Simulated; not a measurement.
GdN: single-point calculation

System: GdN (Fm-3m, 2 atoms in the cell).
Method: DFT PBE+U, scalar-relativistic, plane waves, PAW, Ueff = 6 eV on Gd f, spin-polarised.

It belongs to a series of runs on one base structure; here: coarse mesh, to find the state of the open shells. Figures and captions count atoms from 1; the log counts them from 0 in places.

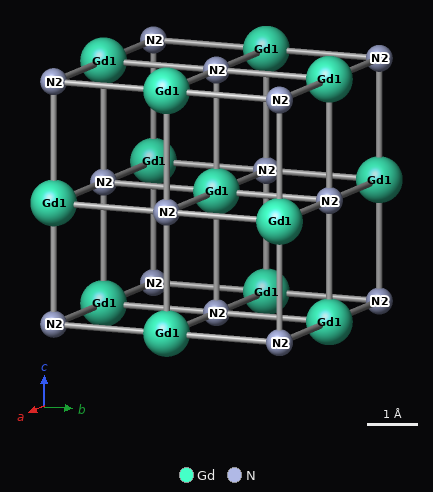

*The input geometry (ball-and-stick view of the cell 4 times as large as that of the calculation, set on its symmetry axes, seen slightly off an axis; atoms are numbered from 1 in the order of the input). An atom can appear more than once, as a periodic image.*

Near neighbours in the periodic cell (some may lie outside the picture): Gd has 6 N at 2.50 Å; N has 6 Gd at 2.50 Å.

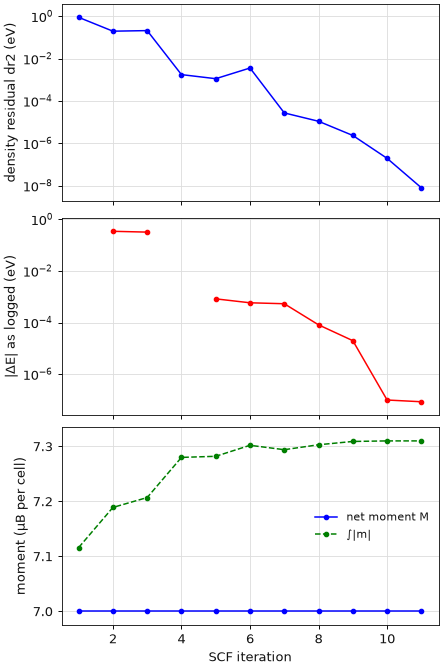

*Convergence of the self-consistent field: density residual dr2, size of the energy change and magnetic moment against the SCF iteration.*

The residual comes down, with one marked jump up, by a factor of about 3, at step 6. The net moment stays at 7.0 μB per cell.

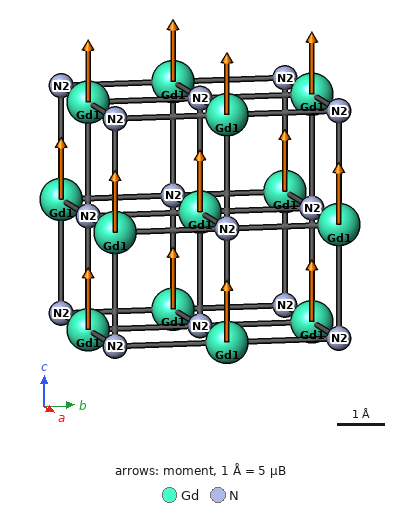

*Magnetic moments of the sites as orange arrows (ball-and-stick view of the cell 4 times as large as that of the calculation, set on its symmetry axes, seen slightly off an axis; atoms are numbered from 1 in the order of the input); small moments hardly show. The run is collinear, so the axis drawn is arbitrary.*

Site moments: Gd1 (6.94 μB); N2 (−0.15 μB). They are counted near the atoms and needn't add up to the moment of the cell.

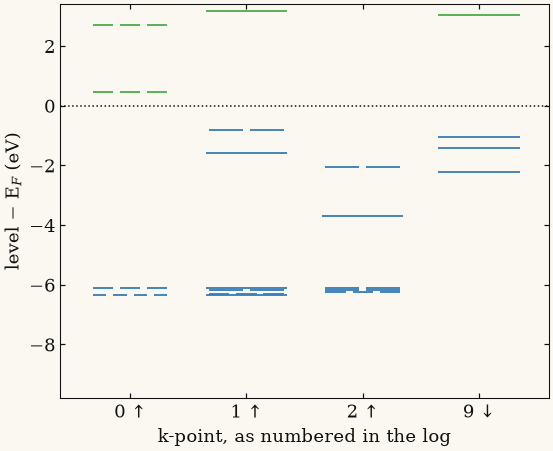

*Kohn–Sham levels near the Fermi level (dotted) at the few k-points that the log prints; levels within 0.02 eV of each other stand side by side.*

The system is metallic on the full mesh.

The input and output of the run follow.

The input:
```yaml
crystal:
  lattice:
    - [0.0, 2.4994985661, 2.4994985661]
    - [2.4994985661, 0.0, 2.4994985661]
    - [2.4994985661, 2.4994985661, 0.0]
  atoms:
    - { symbol: Gd, position: [0.5, 0.5, 0.5], spin: 7.0 }
    - { symbol: "N", position: [0.0, 0.0, 0.0] }
basis:
  ecutwfc: 420
  ecutrho_ratio: 4
kpoints:
  mp_grid: { grid: [5, 5, 5] }
hamiltonian:
  xc: pbe
  hubbard: { sites: [{ species: Gd, l: f, u_eff: 6.0 }] }
scf:
  occupations: { method: gaussian, width: 0.05 }
output:
  forces: true
  stress: true
  eigenvalues: true
  populations: true
  hubbard: { sites: [{ species: Gd, l: f }] }
magnetization:
  spin_polarized: true
```

Launched with:
```bash
dft run input.yaml --threads 4 --pin off --max-ram 9216MiB --backend cpu --events-out ev --progress --plain --runs-dir out
```

The program's output:
```
Gd: projections on atomic orbitals take those of the free atom [Kr 4d10] 4f7 5s2 5p6 5d1 6s2, of charge +0.00 (hamiltonian.pseudopotentials.projection_atoms); the dataset's partial waves leave at most 2.5e-4 of an orbital's norm unspanned inside its sphere
N: projections on atomic orbitals take those of the free atom [He] 2s2 2p3, of charge +0.00 (hamiltonian.pseudopotentials.projection_atoms); the dataset's partial waves leave at most 9.3e-9 of an orbital's norm unspanned inside its sphere
Engine: dft, aarch64-unknown-linux-gnu
Pseudopotentials: kind: paw
Pseudopotential: Gd, paw, valence charge 18, recommended cutoff 420 eV (normal), Gd.paw
Pseudopotential: N, paw, valence charge 5, recommended cutoff 420 eV (normal), N.paw
Functional definition: PBE
  parameter kappa = 0.804
  parameter beta = 0.06672455060314922
  exchange = pbe_x(kappa = kappa, mu = beta*pi^2/3)
  correlation = pbe_c(beta = beta)
Crystal: 2 atoms, lattice volume = 31.231 Å³
Basis set: ecut = 420 eV, 609 PW (Γ), exchange–correlation on 48×48×48 points (8 copies of the dense FFT grid, shifted against one another)
Bands: 19, of which v1, the nominal top of the filled ones, is band 12 counted from 1 (11 counted from 0)
Symmetry: 48 space group operations
Space group: Fm-3m (ITA 225), of the structure as read, at distance tolerance 3.1e-5 Å
Magnetic group: BNS 225.116 (UNI 1618), of the structure as read, at distance tolerance 3.1e-5 Å
k-points: 10 of 125
Non-local potential: Gd, projectors of the file, l = 0: 3, l = 1: 2, l = 2: 2, l = 3: 3
Non-local potential: N, projectors of the file, l = 0: 2, l = 1: 2, l = 2: 1
PAW form: soft (Blöchl's): semilocal exchange-correlation on the pseudo side does not see the compensation charge
PAW one-centre angular grid: Gd, 590 points (default); XC on 64 Gauss nodes
PAW one-centre angular grid: N, 110 points (default); XC on 64 Gauss nodes
Initial density: superposition of atomic densities (chi_scale 0.1, normalization cell, long waves kept (reshape's long-wave potential 0.00 eV rms))
Starting moments: Σ|m| = 7 μB on 1 of 2 sites
Initial wavefunctions: pseudopotential atomic-orbital guess
Functional: x = pbe(κ = 0.804, μ = 0.2195149727645171), c = pbe(β = 0.06672455060314922)
SCF iter   1: F=—  HF=-9718.242918 eV  |F-HF|=—  |Δ(HF+E_count)|=         —  Δρ=5.64e-2 (↑3.04e-2 ↓5.64e-2)  dr2=8.93e-1  dr2_m=3.78e-1  M=7.000 μB ∫|m|=7.116 μB  β_m=0.30  ethr=3.10e-3  ⟨swp⟩=5.5  Hψ=1575  notcnv=0
Mixer restart at iter 1: flushing history
preconditioner: auto → none  [insulator: Δε(μ)=0.366 eV  Ē_g=14.273 eV  σ=0.050 eV  W_gap=1.00  n_scr=14 (ndim 8)  ℏωp=30.4 eV  f_vac=0.000  D(μ)=0.00/eV (n_scr^D=0)  ε∞_Penn≈5.6]
SCF iter   2: F=—  HF=-9718.585979 eV  |F-HF|=—  |Δ(HF+E_count)|=   3.43e-1  Δρ=3.82e-2 (↑2.88e-2 ↓3.82e-2)  dr2=1.98e-1  dr2_m=2.16e-1  M=7.000 μB ∫|m|=7.189 μB  β_m=0.44  ethr=3.10e-3  ⟨swp⟩=2.0  Hψ=689  notcnv=0  defer=21
SCF iter   3: F=—  HF=-9718.905130 eV  |F-HF|=—  |Δ(HF+E_count)|=   3.19e-1  Δρ=2.59e-2 (↑1.24e-2 ↓2.59e-2)  dr2=2.11e-1  dr2_m=7.58e-2  M=7.000 μB ∫|m|=7.207 μB  β_m=0.57  ethr=8.62e-4  ⟨swp⟩=2.1  Hψ=640  notcnv=0  defer=21
SCF iter   4: F=—  HF=-9719.104954 eV  |F-HF|=—  |Δ(HF+E_count)|=         —  Δρ=1.78e-3 (↑1.76e-3 ↓1.78e-3)  dr2=1.76e-3  dr2_m=4.23e-4  M=7.000 μB ∫|m|=7.280 μB  β_m=0.57  ethr=8.62e-4  ⟨swp⟩=2.4  Hψ=661  notcnv=0  defer=21
Mixer restart at iter 4: flushing history
SCF iter   5: F=—  HF=-9719.105781 eV  |F-HF|=—  |Δ(HF+E_count)|=   8.27e-4  Δρ=1.59e-3 (↑8.17e-4 ↓1.59e-3)  dr2=1.13e-3  dr2_m=1.17e-4  M=7.000 μB ∫|m|=7.282 μB  β_m=0.61  ethr=7.65e-6  ⟨swp⟩=2.2  Hψ=697  notcnv=0  defer=21
SCF iter   6: F=—  HF=-9719.106363 eV  |F-HF|=—  |Δ(HF+E_count)|=   5.82e-4  Δρ=2.23e-3 (↑2.23e-3 ↓6.56e-4)  dr2=3.61e-3  dr2_m=1.99e-4  M=7.000 μB ∫|m|=7.302 μB  β_m=0.31  ethr=4.90e-6  ⟨swp⟩=2.6  Hψ=661  notcnv=0  defer=21  recentre
SCF iter   7: F=—  HF=-9719.105829 eV  |F-HF|=—  |Δ(HF+E_count)|=   5.35e-4  Δρ=5.57e-4 (↑3.43e-4 ↓5.57e-4)  dr2=2.73e-5  dr2_m=4.95e-5  M=7.000 μB ∫|m|=7.294 μB  β_m=0.52  ethr=4.90e-6  ⟨swp⟩=1.9  Hψ=486  notcnv=0  defer=21
SCF iter   8: F=—  HF=-9719.105910 eV  |F-HF|=—  |Δ(HF+E_count)|=   8.13e-5  Δρ=3.12e-4 (↑3.12e-4 ↓1.42e-4)  dr2=1.10e-5  dr2_m=1.45e-5  M=7.000 μB ∫|m|=7.303 μB  β_m=0.67  ethr=1.19e-7  ⟨swp⟩=2.5  Hψ=593  notcnv=0  defer=21
SCF iter   9: F=—  HF=-9719.105930 eV  |F-HF|=—  |Δ(HF+E_count)|=   1.98e-5  Δρ=7.42e-5 (↑7.42e-5 ↓2.15e-5)  dr2=2.35e-6  dr2_m=4.75e-7  M=7.000 μB ∫|m|=7.309 μB  β_m=0.66  ethr=4.80e-8  ⟨swp⟩=2.4  Hψ=572  notcnv=0  defer=21
SCF iter  10: F=—  HF=-9719.105930 eV  |F-HF|=—  |Δ(HF+E_count)|=   9.94e-8  Δρ=2.12e-5 (↑2.12e-5 ↓8.47e-6)  dr2=1.95e-7  dr2_m=3.01e-8  M=7.000 μB ∫|m|=7.310 μB  β_m=0.78  ethr=1.02e-8  ⟨swp⟩=2.8  Hψ=613  notcnv=0  defer=21
SCF iter  11: F=-9719.105930 eV  HF=-9719.105930 eV  |F-HF|=1.05e-9  |Δ(HF+E_count)|=   8.51e-8  Δρ=4.82e-6 (↑4.82e-6 ↓2.16e-6)  dr2=7.94e-9  dr2_m=2.50e-9  M=7.000 μB ∫|m|=7.310 μB  ethr=4.35e-10  ⟨swp⟩=5.8  Hψ=1615  notcnv=0
SCF 1 converged in 11 iterations: F = -9719.105930 eV  dr2 = 7.94e-9
  greatest PAW one-centre occupation: 0.999 electrons in one spin orbital (limit 2), on the Gd atom at site 0 (counted from 0), in its partial waves of l = 0
SCF converged after 11 iterations
Magnetization: 7.0000 μB (15.0000 up, 8.0000 down)
Absolute magnetization: 7.3101 μB (∫|ρ↑−ρ↓|, with the PAW one-centre terms)
Spin contamination: 0.0463 ħ² per cell (⟨S²⟩ above its minimum at these occupations)
Per-site moments (μB) at R_I (Å): [(6.93806639490425, 1.0310431585162503), (-0.15358325936795483, 1.0310431585162503)]
Free energy (F): -9719.105930 eV
Harris-Foulkes:  -9719.105930 eV  (|F-HF|=1.05e-9)
Internal energy: -9719.104737 eV  (E = F + TS)
E sigma→0 (E₀):  -9719.105334 eV
Entropy (-TS):   -0.001193 eV (-0.596 meV/atom)
Fermi energy:    14.125888 eV
--- Per-component energies (eV) ---
  E_band       = 44.065792
  E_kinetic    = 536.224184
  E_local      = -1907.022856  (includes V_loc(G=0)·N_el)
  E_nonlocal   = 329.287468
  E_hartree    = 779.344759
  E_xc         = -296.297744
  E_vxc        = -333.087008  (∫ρ·V_xc dr)
  E_hubbard    = 0.138428  (on-site DFT+U / exact-exchange correction)
  E_vhub       = -20.811231  (the Hubbard potential's part of the band-sum identity)
  E_paw        = -6573.696802  (= ΣΔE_a)
  E_vpaw       = -119.213545  (= ΣTr[D̂ρ^β])
  E_aug_tail   = 0.000093  (compensation charges beyond the density's cutoff)
  E_ewald      = -2587.082266
  E_smearing   = -0.001193  (= −TS)
  E_closure    = -0.000000  (closes the sum)
  Σ components = -9719.105930   (vs F -9719.105930, Δ=0.00e0)
--- Forces (eV/Å), atoms counted from 1 ---
  atom   1  Gd     0.00000000    -0.00000000     0.00000000
  atom   2  N     -0.00000000     0.00000000    -0.00000000
  max |Σ_I F_I| component: 8.29e-29 eV/Å
--- Stress (GPa, compression-positive) ---
        0.366941       0.000000      -0.000000
       -0.000000       0.366941      -0.000000
       -0.000000      -0.000000       0.366941
  P = ⅓ Tr σ = 0.3669 GPa (3.669 kbar)
--- Band table (eV; the first three rows and the last of 20) ---
  k-point 0 ↑: bands = ["-29.5144", "-6.5319", "-6.5319", "-6.5319", "1.4500", "7.7727", "7.7727", "7.7727", "7.7817", "8.0067", "8.0067", "8.0067", "14.5732", "14.5732", "14.5732", "16.8243", "16.8243", "16.8243", "17.5831"]
  k-point 1 ↑: bands = ["-29.4843", "-6.9499", "-6.5632", "-6.5632", "2.0375", "7.7889", "7.8271", "7.8307", "7.8307", "7.9606", "7.9606", "8.0085", "12.5396", "13.3234", "13.3234", "17.2882", "17.7850", "17.7850", "19.5387"]
  k-point 2 ↑: bands = ["-29.4352", "-7.5402", "-6.6136", "-6.6136", "2.9227", "7.8705", "7.8772", "7.8772", "7.9625", "7.9625", "8.0000", "8.0116", "10.4286", "12.0616", "12.0616", "18.8121", "19.7038", "19.7038", "21.1753"]
  k-point 9 ↓: bands = ["-26.3091", "-5.2043", "-4.8248", "-4.5958", "2.3752", "11.9069", "12.7222", "13.0681", "17.1631", "18.6688", "19.0983", "19.1055", "19.2127", "19.2541", "19.3018", "19.6709", "20.2928", "22.0259", "22.5534"]
Occupation matrices written to [file]
--- Löwdin populations: 2 sites ---
  site symbol       q [e]    m [muB]
     0     Gd     17.2783     7.1730
     1      N      5.6846    -0.1748
  spilling = 0.001616 (of n_electrons = 23.000000)
--- Occupation matrices: 1 shell (run DFT+U table (all-electron-ortho-atomic); ε = 1.23e-3) ---
  Gd0 f_4F: site group Oh (m-3m)
  Gd0 f_4F up     Tr n = 6.9915  λ = 0.998 0.998 0.998 0.999 0.999 0.999 0.999  [7× z3 0.14 (T1u 0.43) T1u(0.43)]
  Gd0 f_4F dn     Tr n = 0.0379  λ = 0.000 0.003 0.003 0.003 0.009 0.009 0.009  [xyz 1.00 (A2u 1.00) A2u(1.00) | 3× z(x2-y2) 0.33 (T2u 1.00) T2u(1.00) | 3× z3 0.33 (T1u 1.00) T1u(1.00)]
  Tr n, λ and their labels are of the run-group-symmetrised matrices; stabiliser: 48 of 96 elements of G0×{1,Θ} (closed), max defect 4.0e-15 at τ = 2.6e-4
```

Key numbers:

| quantity | value |
| --- | --- |
| outcome | converged |
| space group (tolerance 0.01 Å) | Fm-3m (225) |
| electrons treated | 23 |
| free energy | −9719.1059 eV |
| Fermi energy | 14.126 eV |
| gap on the k-point mesh | none (metallic) |
| net moment of the cell | 7.00 μB |
| integrated absolute moment | 7.31 μB |
| pressure | 0.37 GPa |
| largest force (length of the vector) | under 0.001 eV/Å |
| hardware | 4 threads of Arm Neoverse V2, 24 GiB of memory available, shared host |
| wall time | 1.5 s (CPU time 3.1 s) |
| peak memory | 0.35 GiB |

DFT+U on an f shell has many self-consistent states, and spin–orbit coupling is left out here.
